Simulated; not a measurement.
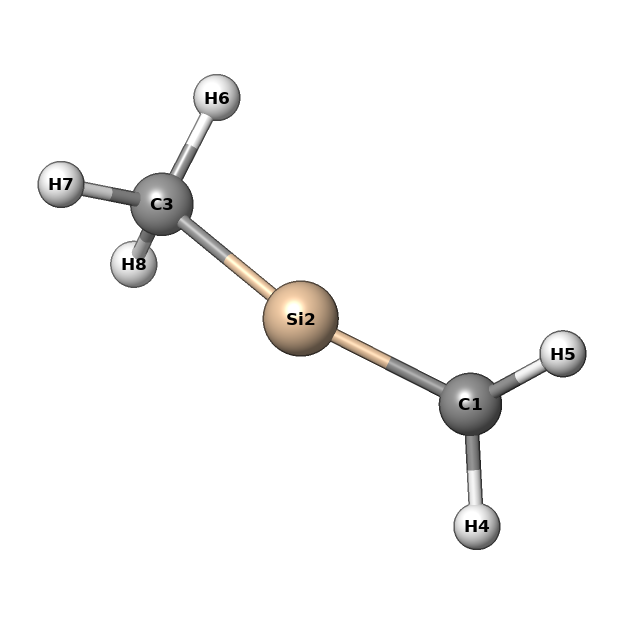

Numbered structure. Charge +1, singlet. Computed geometry: PBE0-D4/def2-TZVP optimisation. No frequency run is at hand to confirm it as a minimum.

Give these bond angles: Si2–C1–H4, H4–C1–H5, C1–Si2–C3, Si2–C3–H7, Si2–C3–H6, H6–C3–H8, H6–C3–H7.

```json
{"angle": "Si2–C1–H4", "degrees": "119.5"}
{"angle": "H4–C1–H5", "degrees": "115.2"}
{"angle": "C1–Si2–C3", "degrees": "149.2"}
{"angle": "Si2–C3–H7", "degrees": "111.9"}
{"angle": "Si2–C3–H6", "degrees": "107.2"}
{"angle": "H6–C3–H8", "degrees": "108.4"}
{"angle": "H6–C3–H7", "degrees": "110.9"}
```

Run time: the PBE0-D4/def2-TZVP run behind this (8 atoms in its input) needed 15 s of wall time on 2 threads of Arm Neoverse V2. The host was shared, so the time is rough. The program was a development build.
